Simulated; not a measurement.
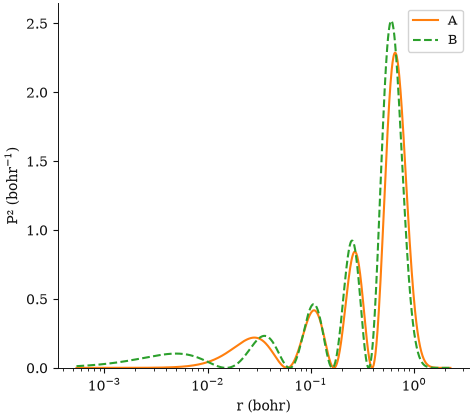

The Np²⁷⁺ ion in the configuration [Kr] 4d10 4f14 5s2 5p4 (high spin). The calculation used the in-house radial solver at this level: scalar-relativistic Kohn-Sham, LDA (Slater exchange, Perdew-Wang correlation), spin-polarised, spherical densities, finite nucleus.

The plot shows the radial probability densities P² of 5p up and 5s up.

Which curve belongs to which orbital?

A is 5p up; B is 5s up. 5s up: outer maximum at 0.601 bohr, ⟨r⟩ = 0.613 bohr, 4 nodes, eigenvalue −960.6 eV; 5p up: outer maximum at 0.655 bohr, ⟨r⟩ = 0.667 bohr, 3 nodes, eigenvalue −836.9 eV.

The run behind this needed 0.32 s of wall time on one thread (processor not recorded).
